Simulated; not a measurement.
# Be4Bi2O (built on the sites of a database entry of Ca4Bi2O), mode at q = (-0.5, -0.5, -0.5) of 443.1i cm⁻¹, pattern of space group no. 59: energy from the parent against largest atomic shift, fitted and tested on a withheld row

System: Be4Bi2O (built on the sites of a database entry of Ca4Bi2O), mode at q = (-0.5, -0.5, -0.5) of 443.1i cm⁻¹, pattern of space group no. 59, 8 Be, 4 Bi and 2 O in the cell. Cell as run: a = 4.151, b = 4.151, c = 11.965 Å, angles 90.0, 90.0, 90.0°, 14 atoms. From the study “Be4Bi2O (built on the sites of a database entry of Ca4Bi2O): a soft mode frozen in”.

Method: DFT PBEsol, scalar-relativistic, plane waves, PAW. Settings shared by all rows: cutoff 420 eV, Methfessel-Paxton occupations, smearing width 0.2 eV. Of the 5 patterns followed to their end from this parent, this one ends 80.1 meV/atom above the lowest, P2_1/m. Another end point lies within 1 meV/atom; how such a difference moves with mesh and cutoff was not tested. Each path keeps the symmetry of its pattern, so a lower phase may lie along a pattern not tried. The q mesh stands for a supercell only 8.3 Å across, so branches between the solved wavevectors are rough. Spin-orbit coupling is left out, which can matter for the heavy elements here. A phonon run warned that its eigensolver left some bands unconverged in a pass. The starting cell was built on a prototype and not taken from a measurement, so the phase need not exist.

The table, with one value held back:

| largest atomic shift (Å) | energy from the parent (meV/atom) |
| --- | --- |
| 0 | 0.0 |
| 0.04 | ? |
| 0.08 | -5.5 |
| 0.14 | -15.4 |
| 0.22 | -30.8 |
| 0.32 | -34.7 |
| 0.45 | 66.0 |

What energy from the parent should the row at largest atomic shift = 0.04 Å hold? Fit a suitable law to the other rows.

**Law.** Measured from the parent, where it is zero, the energy is expanded in even powers of the amplitude, as for a mode whose two signs are alike. In symbols, E = c2 u² + c4 u⁴ + c6 u⁶, with energy from the parent in meV/atom.

**Fit.** Least squares on 5 rows gives c2 = -871.946, c4 = 4485.05 and c6 = 7063.26.

| largest atomic shift (Å) | computed | fit | computed − fit |
| --- | --- | --- | --- |
| 0.08 | -5.5 | -5.39 | -0.11 |
| 0.14 | -15.4 | -15.31 | -0.09 |
| 0.22 | -30.8 | -30.89 | 0.09 |
| 0.32 | -34.7 | -34.67 | -0.03 |
| 0.45 | 66.0 | 66.00 | 0.00 |

The quadratic term is negative, so the parent is unstable along this mode; the fit's minimum lies at u = 0.286 Å, 37.4 meV/atom down.

**Prediction.** At largest atomic shift = 0.04 Å the law predicts -1.38 meV/atom. The computed value is -1.4 meV/atom, within one unit of its last digit of the prediction. The row lies between zero, where the law vanishes, and the first fitted row, so this is an interpolation. The miss is of the size of the rounding of the printed values.

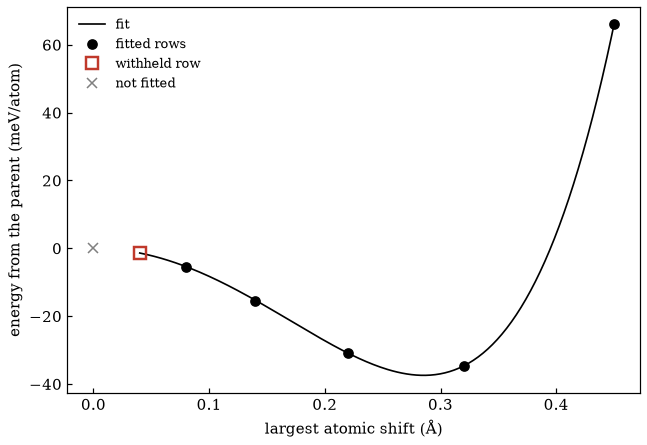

The rows, the fitted law and the withheld row.

Wall times in the study that this comes from, which may hold more runs than are used here (PBEsol, Be4Bi2O, cutoff 420 eV), all on 8 threads of AMD EPYC 7R43 (Zen 3), shared host:

| run | atoms | k-mesh | q-mesh | runs | wall time |
| --- | --- | --- | --- | --- | --- |
| SCF | 7 | 8×8×8 | – | 1 | 2.2 s |
| cell relaxation | 7 | 8×8×8 | – | 1 | 14 s |
| cell relaxation | 7 | 12×12×12 | – | 2 | 18 to 20 s each |
| DFPT phonons | 7 | 12×12×12 | – | 1 | 2.1 min |
| DFPT phonons | 7 | 12×12×12 | 2×2×2 | 1 | 13 min |
| SCF | 14 | 8×8×4 | – | 14 | 4 to 9 s each |
| cell relaxation | 14 | 8×8×4 | – | 1 | 1.9 min |

[Hosts, paths, dates, database ids (printed as entryN), source tags and the programs' standing remarks are cut or masked in the printed files.]
